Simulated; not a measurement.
# MgBeS3: what a guessed cell relaxes into, part 2 of 3

Aim: relax a trial structure of MgBeS3 and see where it ends.

DFT PBE, scalar-relativistic, plane waves, PAW. Earlier steps stand in the parts before.

### Step 3. Rough relaxation on the coarse mesh

Input file input.yaml:

```yaml
crystal:
  lattice:
    - [4.25616601, 0.0, 0.0]
    - [0.0, 4.25616601, 0.0]
    - [0.0, 0.0, 4.25616601]
  atoms:
    - { symbol: Mg, position: [0.0, 0.0, 0.0] }
    - { symbol: Be, position: [0.5, 0.5, 0.5] }
    - { symbol: S, position: [0.0, 0.0, 0.5] }
    - { symbol: S, position: [0.5, 0.0, 0.0] }
    - { symbol: S, position: [0.0, 0.5, 0.0] }
basis:
  ecutwfc: 420
kpoints:
  mp_grid: { grid: [4, 4, 4] }
hamiltonian:
  xc: pbe
scf:
  occupations: { method: gaussian, width: 0.1 }
  lower_state_search: "off"
output:
  forces: true
  stress: true
  eigenvalues: true
relax:
  adjacent_minimum: "off"
  f_tol: 0.04
  max_steps: 70
  cell: { stress_tol: 0.4 }
```

Started as:

```console
dft run input.yaml --threads 1 --pin off --max-ram 2560MiB --backend cpu --events-out ev --progress --plain --runs-dir out
```

Standard output:

```text
Warning: RAYON_NUM_THREADS=1 ignored (pool sized by the plan → 1); use --threads N
Engine: dft, aarch64-unknown-linux-gnu
Pseudopotentials: kind: paw
Pseudopotential: Mg, paw, valence charge 10, recommended cutoff 420 eV (normal), Mg.paw
Pseudopotential: Be, paw, valence charge 2, recommended cutoff 420 eV (normal), Be.paw
Pseudopotential: S, paw, valence charge 6, recommended cutoff 420 eV (normal), S.paw
Functional definition: PBE
  parameter kappa = 0.804
  parameter beta = 0.06672455060314922
  exchange = pbe_x(kappa = kappa, mu = beta*pi^2/3)
  correlation = pbe_c(beta = beta)
Crystal: 5 atoms, lattice volume = 77.100 Å³
Basis set: ecut = 420 eV, 1503 PW (Γ), exchange–correlation on 60×60×60 points (8 copies of the dense FFT grid, shifted against one another)
Bands: 20, of which v1, the nominal top of the filled ones, is band 15 counted from 1 (14 counted from 0)
Symmetry: 48 space group operations
Space group: Pm-3m (ITA 221), of the structure as read, at distance tolerance 4.3e-5 Å
k-points: 10 of 64
Non-local potential: Mg, projectors of the file, l = 0: 3, l = 1: 2, l = 2: 1
Non-local potential: Be, projectors of the file, l = 0: 2, l = 1: 2, l = 2: 1
Non-local potential: S, projectors of the file, l = 0: 2, l = 1: 2, l = 2: 2
PAW form: soft (Blöchl's): semilocal exchange-correlation on the pseudo side does not see the compensation charge
PAW one-centre angular grid: Mg, 110 points (default); XC on 64 Gauss nodes
PAW one-centre angular grid: Be, 110 points (default); XC on 64 Gauss nodes
PAW one-centre angular grid: S, 110 points (default); XC on 64 Gauss nodes
Initial density: superposition of atomic densities (neutral atoms: chi_scale 0, normalization atom), corrected by the library's trained network
Initial wavefunctions: pseudopotential atomic-orbital guess
Functional: x = pbe(κ = 0.804, μ = 0.2195149727645171), c = pbe(β = 0.06672455060314922)
SCF iter   1: F=—  HF=-4717.084046 eV  |F-HF|=—  |Δ(HF+E_count)|=         —  Δρ=3.40e-3  dr2=9.39e-3  ethr=1.77e-3  ⟨swp⟩=6.2  Hψ=1039  notcnv=0
preconditioner: auto → Kerker (q_TF=auto, 2.331 Å⁻¹)  [metal: Δε(μ)=0.039 eV  Ē_g=8.373 eV  σ=0.100 eV  W_gap=0.21  n_scr=18 (ndim 8)  ℏωp=19.8 eV  f_vac=0.000  D(μ)=7.28/eV (n_scr^D=80)]
SCF iter   2: F=—  HF=-4717.079704 eV  |F-HF|=—  |Δ(HF+E_count)|=   4.34e-3  Δρ=1.89e-3  dr2=2.98e-3  ethr=3.13e-5  ⟨swp⟩=1.4  Hψ=284  notcnv=0
SCF iter   3: F=—  HF=-4717.079199 eV  |F-HF|=—  |Δ(HF+E_count)|=   5.05e-4  Δρ=3.33e-4  dr2=1.71e-4  ethr=9.95e-6  ⟨swp⟩=2.4  Hψ=330  notcnv=0
SCF iter   4: F=—  HF=-4717.079169 eV  |F-HF|=—  |Δ(HF+E_count)|=   2.94e-5  Δρ=1.64e-4  dr2=4.62e-5  ethr=5.70e-7  ⟨swp⟩=1.3  Hψ=232  notcnv=0
SCF iter   5: F=—  HF=-4717.079733 eV  |F-HF|=—  |Δ(HF+E_count)|=   5.64e-4  Δρ=4.11e-5  dr2=1.79e-6  ethr=1.54e-7  ⟨swp⟩=2.2  Hψ=331  notcnv=0
SCF iter   6: F=—  HF=-4717.079733 eV  |F-HF|=—  |Δ(HF+E_count)|=   8.25e-7  Δρ=1.25e-5  dr2=1.16e-7  ethr=5.98e-9  ⟨swp⟩=2.0  Hψ=331  notcnv=0
SCF iter   7: F=-4717.079733 eV  HF=-4717.079733 eV  |F-HF|=1.35e-9  |Δ(HF+E_count)|=   5.69e-9  Δρ=2.10e-6  dr2=3.97e-9  ethr=3.33e-10  ⟨swp⟩=5.2  Hψ=786  notcnv=0
SCF 1 converged in 7 iterations: F = -4717.079733 eV  dr2 = 3.97e-9
relax step   1: F+E_penalty+E_count = -4717.07973258 eV  Δ(F+E_penalty+E_count) = +0.000e0 eV  max|allowed force component| = 1.522e-30 eV/Å  Δτ_max = 0.0000 Å  P = +30.669 GPa  Ω = 77.100 Å³  (7 SCF iters, dr2 threshold 1.00e-7 eV, accepted)
Crystal: 5 atoms, lattice volume = 88.935 Å³
Basis set: ecut = 420 eV, 1743 PW (Γ), exchange–correlation on 60×60×60 points (8 copies of the dense FFT grid, shifted against one another)
Initial density: handed on by an earlier stage of this run
Initial wavefunctions: those handed on with the density
iter 1 solved again at ethr=8.90e-4 eV; its pass at ethr=3.10e-3 eV (dr2=2.67e-1 eV) is discarded
SCF iter   1: F=—  HF=-4718.693759 eV  |F-HF|=—  |Δ(HF+E_count)|=         —  Δρ=1.07e-2  dr2=2.66e-1  ethr=8.90e-4  ⟨swp⟩=1.0  Hψ=1170  notcnv=0
preconditioner: auto → Kerker (q_TF=auto, 2.276 Å⁻¹)  [metal: Δε(μ)=0.072 eV  Ē_g=7.525 eV  σ=0.100 eV  W_gap=0.38  n_scr=18 (ndim 8)  ℏωp=18.5 eV  f_vac=0.000  D(μ)=9.85/eV (n_scr^D=146)]
SCF iter   2: F=—  HF=-4718.648656 eV  |F-HF|=—  |Δ(HF+E_count)|=   4.51e-2  Δρ=6.16e-3  dr2=1.04e-1  ethr=8.87e-4  ⟨swp⟩=1.0  Hψ=200  notcnv=0
SCF iter   3: F=—  HF=-4718.620499 eV  |F-HF|=—  |Δ(HF+E_count)|=   2.82e-2  Δρ=1.99e-3  dr2=1.10e-2  ethr=3.46e-4  ⟨swp⟩=2.5  Hψ=319  notcnv=0
SCF iter   4: F=—  HF=-4718.617821 eV  |F-HF|=—  |Δ(HF+E_count)|=   2.68e-3  Δρ=6.91e-4  dr2=1.22e-3  ethr=3.67e-5  ⟨swp⟩=1.5  Hψ=306  notcnv=0
SCF iter   5: F=—  HF=-4718.617557 eV  |F-HF|=—  |Δ(HF+E_count)|=   2.64e-4  Δρ=1.68e-4  dr2=2.29e-5  ethr=4.08e-6  ⟨swp⟩=2.6  Hψ=354  notcnv=0  defer=3
SCF iter   6: F=—  HF=-4718.618360 eV  |F-HF|=—  |Δ(HF+E_count)|=   8.03e-4  Δρ=7.65e-5  dr2=1.48e-5  ethr=7.64e-8  ⟨swp⟩=2.0  Hψ=346  notcnv=0  defer=3
SCF iter   7: F=—  HF=-4718.618356 eV  |F-HF|=—  |Δ(HF+E_count)|=   3.44e-6  Δρ=2.29e-5  dr2=1.16e-6  ethr=4.95e-8  ⟨swp⟩=1.4  Hψ=204  notcnv=0  defer=3
SCF iter   8: F=-4718.618356 eV  HF=-4718.618356 eV  |F-HF|=3.60e-9  |Δ(HF+E_count)|=   2.68e-7  Δρ=3.74e-6  dr2=2.19e-8  ethr=1.67e-9  ⟨swp⟩=5.5  Hψ=808  notcnv=0
SCF 2 converged in 8 iterations: F = -4718.618356 eV  dr2 = 2.19e-8
relax step   2: F+E_penalty+E_count = -4718.61835605 eV  Δ(F+E_penalty+E_count) = -1.539e0 eV  max|allowed force component| = 3.642e-30 eV/Å  Δτ_max = 0.0000 Å  P = +12.858 GPa  Ω = 88.935 Å³  energy of the carried Pulay correction = -9.797e-4 eV  (8 SCF iters, dr2 threshold 5.00e-7 eV, accepted)
Crystal: 5 atoms, lattice volume = 99.976 Å³
Basis set: ecut = 420 eV, 1935 PW (Γ), exchange–correlation on 60×60×60 points (8 copies of the dense FFT grid, shifted against one another)
iter 1 solved again at ethr=5.44e-4 eV; its pass at ethr=3.10e-3 eV (dr2=1.63e-1 eV) is discarded
SCF iter   1: F=—  HF=-4719.206157 eV  |F-HF|=—  |Δ(HF+E_count)|=         —  Δρ=7.50e-3  dr2=1.63e-1  ethr=5.44e-4  ⟨swp⟩=1.0  Hψ=1135  notcnv=0
preconditioner: auto → Kerker (q_TF=auto, 2.232 Å⁻¹)  [metal: Δε(μ)=0.043 eV  Ē_g=7.079 eV  σ=0.100 eV  W_gap=0.24  n_scr=18 (ndim 8)  ℏωp=17.4 eV  f_vac=0.000  D(μ)=10.12/eV (n_scr^D=122)]
SCF iter   2: F=—  HF=-4719.177568 eV  |F-HF|=—  |Δ(HF+E_count)|=   2.86e-2  Δρ=4.46e-3  dr2=6.88e-2  ethr=5.43e-4  ⟨swp⟩=1.0  Hψ=200  notcnv=0
SCF iter   3: F=—  HF=-4719.157766 eV  |F-HF|=—  |Δ(HF+E_count)|=   1.98e-2  Δρ=1.38e-3  dr2=6.04e-3  ethr=2.29e-4  ⟨swp⟩=2.1  Hψ=314  notcnv=0
SCF iter   4: F=—  HF=-4719.156233 eV  |F-HF|=—  |Δ(HF+E_count)|=   1.53e-3  Δρ=3.67e-4  dr2=3.47e-4  ethr=2.01e-5  ⟨swp⟩=1.8  Hψ=301  notcnv=0
SCF iter   5: F=—  HF=-4719.157087 eV  |F-HF|=—  |Δ(HF+E_count)|=   8.55e-4  Δρ=9.17e-5  dr2=6.72e-6  ethr=1.16e-6  ⟨swp⟩=2.5  Hψ=363  notcnv=0  defer=2
SCF iter   6: F=—  HF=-4719.157091 eV  |F-HF|=—  |Δ(HF+E_count)|=   3.18e-6  Δρ=3.18e-5  dr2=2.50e-6  ethr=2.24e-8  ⟨swp⟩=2.0  Hψ=331  notcnv=0  defer=2
SCF iter   7: F=-4719.157090 eV  HF=-4719.157090 eV  |F-HF|=3.06e-8  |Δ(HF+E_count)|=   2.28e-7  Δρ=8.46e-6  dr2=1.24e-7  ethr=1.67e-9  ⟨swp⟩=3.3  Hψ=811  notcnv=0
SCF 3 converged in 7 iterations: F = -4719.157090 eV  dr2 = 1.24e-7
relax step   3: F+E_penalty+E_count = -4719.15709034 eV  Δ(F+E_penalty+E_count) = -5.387e-1 eV  max|allowed force component| = 5.029e-30 eV/Å  Δτ_max = 0.0000 Å  P = +3.642 GPa  Ω = 99.976 Å³  energy of the carried Pulay correction = -1.777e-3 eV  (7 SCF iters, dr2 threshold 5.00e-7 eV, accepted)
Crystal: 5 atoms, lattice volume = 107.704 Å³
Basis set: ecut = 420 eV, 2103 PW (Γ), exchange–correlation on 60×60×60 points (8 copies of the dense FFT grid, shifted against one another)
iter 1 solved again at ethr=2.05e-4 eV; its pass at ethr=3.10e-3 eV (dr2=6.14e-2 eV) is discarded
SCF iter   1: F=—  HF=-4719.247045 eV  |F-HF|=—  |Δ(HF+E_count)|=         —  Δρ=4.27e-3  dr2=6.14e-2  ethr=2.05e-4  ⟨swp⟩=1.0  Hψ=1126  notcnv=0
preconditioner: auto → Kerker (q_TF=auto, 2.205 Å⁻¹)  [metal: Δε(μ)=0.018 eV  Ē_g=6.853 eV  σ=0.100 eV  W_gap=0.10  n_scr=18 (ndim 8)  ℏωp=16.8 eV  f_vac=0.000  D(μ)=10.41/eV (n_scr^D=146)]
SCF iter   2: F=—  HF=-4719.236042 eV  |F-HF|=—  |Δ(HF+E_count)|=   1.10e-2  Δρ=2.60e-3  dr2=2.72e-2  ethr=2.05e-4  ⟨swp⟩=1.0  Hψ=200  notcnv=0
SCF iter   3: F=—  HF=-4719.227951 eV  |F-HF|=—  |Δ(HF+E_count)|=   8.09e-3  Δρ=7.49e-4  dr2=1.80e-3  ethr=9.07e-5  ⟨swp⟩=2.5  Hψ=319  notcnv=0
SCF iter   4: F=—  HF=-4719.227475 eV  |F-HF|=—  |Δ(HF+E_count)|=   4.76e-4  Δρ=2.06e-4  dr2=9.57e-5  ethr=6.00e-6  ⟨swp⟩=2.2  Hψ=315  notcnv=0
SCF iter   5: F=—  HF=-4719.228615 eV  |F-HF|=—  |Δ(HF+E_count)|=   1.14e-3  Δρ=5.55e-5  dr2=3.19e-6  ethr=3.19e-7  ⟨swp⟩=2.3  Hψ=350  notcnv=0
SCF iter   6: F=-4719.228617 eV  HF=-4719.228617 eV  |F-HF|=3.24e-7  |Δ(HF+E_count)|=   2.20e-6  Δρ=1.50e-5  dr2=3.33e-7  ethr=1.67e-9  ⟨swp⟩=5.9  Hψ=887  notcnv=0
SCF 4 converged in 6 iterations: F = -4719.228617 eV  dr2 = 3.33e-7
relax step   4: F+E_penalty+E_count = -4719.22861746 eV  Δ(F+E_penalty+E_count) = -7.153e-2 eV  max|allowed force component| = 4.092e-31 eV/Å  Δτ_max = 0.0000 Å  P = -0.406 GPa  Ω = 107.704 Å³  energy of the carried Pulay correction = -2.279e-3 eV  (6 SCF iters, dr2 threshold 5.00e-7 eV, accepted)
Crystal: 5 atoms, lattice volume = 106.780 Å³
iter 1 solved again at ethr=1.94e-6 eV; its pass at ethr=3.10e-3 eV (dr2=5.81e-4 eV) is discarded
SCF iter   1: F=—  HF=-4719.228975 eV  |F-HF|=—  |Δ(HF+E_count)|=         —  Δρ=4.47e-4  dr2=6.16e-4  ethr=1.94e-6  ⟨swp⟩=2.4  Hψ=1073  notcnv=0
preconditioner: auto → Kerker (q_TF=auto, 2.208 Å⁻¹)  [metal: Δε(μ)=0.002 eV  Ē_g=6.984 eV  σ=0.100 eV  W_gap=0.01  n_scr=18 (ndim 8)  ℏωp=16.9 eV  f_vac=0.000  D(μ)=9.91/eV (n_scr^D=122)]
SCF iter   2: F=—  HF=-4719.228844 eV  |F-HF|=—  |Δ(HF+E_count)|=   1.31e-4  Δρ=2.74e-4  dr2=2.86e-4  ethr=1.94e-6  ⟨swp⟩=1.0  Hψ=200  notcnv=0
SCF iter   3: F=—  HF=-4719.229853 eV  |F-HF|=—  |Δ(HF+E_count)|=   1.01e-3  Δρ=7.54e-5  dr2=1.51e-5  ethr=9.52e-7  ⟨swp⟩=2.6  Hψ=318  notcnv=0
SCF iter   4: F=—  HF=-4719.229848 eV  |F-HF|=—  |Δ(HF+E_count)|=   4.91e-6  Δρ=2.63e-5  dr2=1.17e-6  ethr=5.05e-8  ⟨swp⟩=2.2  Hψ=306  notcnv=0
iter 5 did not close the SCF: its close was put off for the readings that it lacked (scf_convergence_deferred on its scf_iter line)
SCF iter   5: F=-4719.229848 eV  HF=-4719.229848 eV  |F-HF|=3.53e-8  |Δ(HF+E_count)|=   1.29e-7  Δρ=6.30e-6  dr2=3.89e-8  ethr=3.90e-9  ⟨swp⟩=2.2  Hψ=310  notcnv=0
SCF iter   6: F=-4719.229848 eV  HF=-4719.229848 eV  |F-HF|=3.24e-9  |Δ(HF+E_count)|=   4.19e-8  Δρ=1.58e-6  dr2=3.52e-9  ethr=1.30e-10  ⟨swp⟩=2.2  Hψ=671  notcnv=0
SCF 5 converged in 6 iterations: F = -4719.229848 eV  dr2 = 3.52e-9
relax step   5: F+E_penalty+E_count = -4719.22984821 eV  Δ(F+E_penalty+E_count) = -1.231e-3 eV  max|allowed force component| = 8.332e-31 eV/Å  Δτ_max = 0.0000 Å  P = +0.003 GPa  Ω = 106.780 Å³  energy of the carried Pulay correction = -2.221e-3 eV  (6 SCF iters, dr2 threshold 4.13e-7 eV, accepted)
Basis set: ecut = 420 eV, 2103 PW (Γ), exchange–correlation on 64×64×64 points (8 copies of the dense FFT grid, shifted against one another)
Initial wavefunctions: pseudopotential atomic-orbital guess (no wavefunctions were taken with the density)
iter 1 solved again at ethr=6.37e-7 eV; its pass at ethr=3.10e-3 eV (dr2=1.91e-4 eV) is discarded
SCF iter   1: F=—  HF=-4719.240103 eV  |F-HF|=—  |Δ(HF+E_count)|=         —  Δρ=2.95e-4  dr2=1.02e-5  ethr=6.37e-7  ⟨swp⟩=3.0  Hψ=1512  notcnv=0
preconditioner: auto → Kerker (q_TF=auto, 2.208 Å⁻¹)  [metal: Δε(μ)=0.004 eV  Ē_g=6.972 eV  σ=0.100 eV  W_gap=0.02  n_scr=18 (ndim 8)  ℏωp=16.9 eV  f_vac=0.000  D(μ)=9.89/eV (n_scr^D=122)]
SCF iter   2: F=—  HF=-4719.240294 eV  |F-HF|=—  |Δ(HF+E_count)|=   1.91e-4  Δρ=1.54e-4  dr2=2.86e-6  ethr=3.40e-8  ⟨swp⟩=2.0  Hψ=349  notcnv=0
SCF iter   3: F=—  HF=-4719.240337 eV  |F-HF|=—  |Δ(HF+E_count)|=   4.24e-5  Δρ=1.60e-5  dr2=5.32e-8  ethr=9.52e-9  ⟨swp⟩=2.0  Hψ=354  notcnv=0
SCF iter   4: F=—  HF=-4719.240337 eV  |F-HF|=—  |Δ(HF+E_count)|=   3.36e-7  Δρ=2.01e-6  dr2=4.04e-9  ethr=1.77e-10  ⟨swp⟩=2.0  Hψ=358  notcnv=0
iter 5 did not close the SCF: its close was put off for the readings that it lacked (scf_convergence_deferred on its scf_iter line)
SCF iter   5: F=-4719.240337 eV  HF=-4719.240337 eV  |F-HF|=1.93e-10  |Δ(HF+E_count)|=  3.62e-10  Δρ=8.53e-7  dr2=1.10e-9  ethr=1.35e-11  ⟨swp⟩=2.0  Hψ=240  notcnv=0
SCF iter   6: F=-4719.240337 eV  HF=-4719.240337 eV  |F-HF|=2.00e-11  |Δ(HF+E_count)|=  4.22e-10  Δρ=2.01e-7  dr2=9.80e-11  ethr=3.67e-12  ⟨swp⟩=2.5  Hψ=686  notcnv=0
SCF 6 converged in 6 iterations: F = -4719.240337 eV  dr2 = 9.80e-11
relax step   6: F+E_penalty+E_count = -4719.24033695 eV  Δ(F+E_penalty+E_count) = -1.049e-2 eV  max|allowed force component| = 8.990e-31 eV/Å  Δτ_max = 0.0000 Å  P = +0.154 GPa  Ω = 106.780 Å³  stress off target by 1.54e-1 GPa  SCF on the basis re-selected at this cell (its energy is not comparable with the rows above)  (6 SCF iters)
basis re-selected at this cell: Δ(F+E_penalty+E_count) = -1.049e-2 eV, ΔP = +0.151 GPa vs the last step (what re-selecting the basis moved, of the pressure what is left beyond the Pulay correction that the steps carried, after the strain that the cell walked since its last selection, with what the two solves' SCF thresholds leave and, on support functions, any second-order correction that the steps lacked; it is no measure of the basis error at this ecutwfc). The dense FFT grid was sized anew with the basis: this SCF ran on 32×32×32 points, the steps before it on 30×30×30, so part of this shift can come from that change (see relax.cell in the input reference). This SCF's stress stands 1.54e-1 GPa from its target on what of the cell is left free (relax.cell.stress_tol is 4.00e-1 GPa) and its largest allowed force component is 8.99e-31 eV/Å (relax.f_tol is 4.00e-2 eV/Å): within both
SCF converged after 6 iterations
Free energy (F): -4719.240337 eV
Harris-Foulkes:  -4719.240337 eV  (|F-HF|=2.00e-11)
Internal energy: -4719.190877 eV  (E = F + TS)
E sigma→0 (E₀):  -4719.215607 eV
Entropy (-TS):   -0.049460 eV (-9.892 meV/atom)
Fermi energy:    3.808756 eV
--- Per-component energies (eV) ---
  E_band       = -379.672600
  E_kinetic    = 404.449700
  E_local      = -2495.874569  (includes V_loc(G=0)·N_el)
  E_nonlocal   = 185.739677
  E_hartree    = 939.867620
  E_xc         = -333.664392
  E_vxc        = -312.070777  (∫ρ·V_xc dr)
  E_paw        = -2151.162892  (= ΣΔE_a)
  E_vpaw       = -41.651446  (= ΣTr[D̂ρ^β])
  E_aug_tail   = -0.000002  (compensation charges beyond the density's cutoff)
  E_ewald      = -1268.546019
  E_smearing   = -0.049460  (= −TS)
  E_closure    = 0.000000  (closes the sum)
  Σ components = -4719.240337   (vs F -4719.240337, Δ=0.00e0)
--- Forces (eV/Å), atoms counted from 1 ---
  atom   1  Mg    -0.00000000    -0.00000000     0.00000000
  atom   2  Be    -0.00000000     0.00000000     0.00000000
  atom   3  S     -0.00000000     0.00000000    -0.00000000
  atom   4  S      0.00000000    -0.00000000    -0.00000000
  atom   5  S      0.00000000    -0.00000000    -0.00000000
  max |Σ_I F_I| component: 7.64e-31 eV/Å
--- Stress (GPa, compression-positive) ---
        0.154177       0.000000       0.000000
        0.000000       0.154177      -0.000000
        0.000000      -0.000000       0.154177
  P = ⅓ Tr σ = 0.1542 GPa (1.542 kbar)
--- Band table (eV; the first three rows and the last of 10) ---
  k-point 0: bands = ["-70.0120", "-36.7734", "-36.7734", "-36.7734", "-9.1108", "-7.0871", "-7.0871", "0.0223", "0.0223", "0.0223", "2.6579", "3.2225", "3.2225", "3.2225", "3.6965", "3.6965", "3.6965", "8.2358", "8.2358", "8.2358"]
  k-point 1: bands = ["-70.0120", "-36.7736", "-36.7734", "-36.7734", "-8.8982", "-7.3931", "-7.0696", "0.2095", "0.2616", "0.2616", "2.2369", "2.7693", "2.7693", "2.9379", "3.6117", "3.6117", "4.0203", "7.3062", "7.7899", "7.7899"]
  k-point 2: bands = ["-70.0120", "-36.7739", "-36.7734", "-36.7734", "-8.5408", "-7.8418", "-7.0519", "0.6274", "0.6274", "0.7429", "1.3042", "2.1171", "2.1171", "2.6873", "3.6745", "3.6745", "5.0583", "6.1061", "7.4381", "7.4381"]
  k-point 9: bands = ["-70.0120", "-36.7739", "-36.7739", "-36.7739", "-7.6915", "-7.6915", "-7.6915", "-1.7468", "0.2402", "0.2402", "0.2402", "2.5300", "3.3805", "3.3805", "4.5463", "4.5463", "4.5463", "8.3330", "8.3330", "8.3330"]
--- Relaxed structure (5 steps of the walk, 5 accepted, 1 SCFs on fresh bases) ---
  F+E_penalty+E_count = -4719.24033695 eV   max|allowed force component| = 8.990e-31 eV/Å   (the final SCF, on the basis selected at the relaxed cell)
  cell:  # Å, volume = 106.7796 Å³
    - [4.744197967848064, 2.0543252740130518e-33, -1.5728427879162425e-33]
    - [4.108650548026103e-33, 4.744197967848064, 2.5679065925163143e-34]
    - [-1.3160521286646113e-33, 2.5679065925163143e-34, 4.744197967848064]
  atoms:
    - { symbol: Mg, position: [-4.1479485955409506e-36, -1.6733201720592445e-36, 7.070366924192785e-38] }
    - { symbol: Be, position: [0.5, 0.5, 0.5] }
    - { symbol: S, position: [-4.8549852879666386e-36, 4.925688957200785e-36, 0.5] }
    - { symbol: S, position: [0.5, -4.501466941738928e-36, 7.070366924021376e-38] }
    - { symbol: S, position: [-3.9122696980668305e-36, 0.5, 7.070366924192967e-38] }
```

It took 6.6 s on 1 thread of Arm Neoverse V2, shared host; peak memory 0.33 GiB.

Relaxation path:

```
step  energy from step 1 (eV/cell)  largest force component (eV/Å)  pressure (GPa)  volume (Å³)
   1                        0.0000                          0.0000           30.67        77.10
   2                       -1.5386                          0.0000           12.86        88.93
   3                       -2.0774                          0.0000            3.64        99.98
   4                       -2.1489                          0.0000           -0.41       107.70
   5                       -2.1501                          0.0000            0.00       106.78
   6                       -2.1606                          0.0000            0.15       106.78
```

Step 1 is the start. Step 6 repeats the geometry before it on a plane-wave basis chosen anew for that cell, so its energy need not be comparable with the rows above.

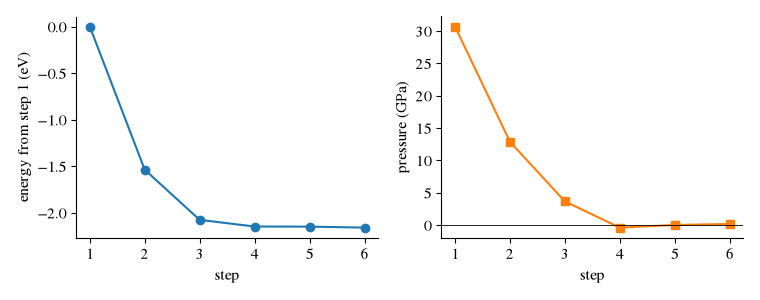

Energy and pressure along the relaxation.

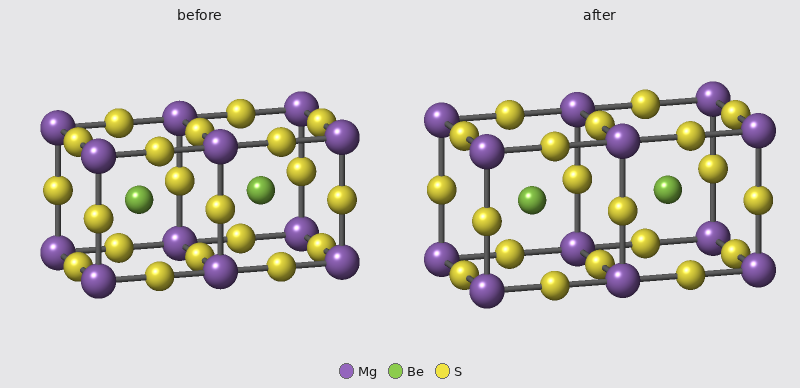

The structure before (left) and after (right) the relaxation, drawn at the same scale.

|  | before | after | change |
| --- | --- | --- | --- |
| a (Å) | 4.256 | 4.744 | +11.5 % |
| b (Å) | 4.256 | 4.744 | +11.5 % |
| c (Å) | 4.256 | 4.744 | +11.5 % |
| volume (Å³/atom) | 15.42 | 21.36 | +38.5 % |
| shortest distance (Å) | 2.128 | 2.372 | +11.5 % |
| space group (0.01 Å) | Pm-3m | Pm-3m | same |

The run keeps the 48 symmetry operations of the start, so it could not have lowered the symmetry.

(Continued in part 3 of 3.)
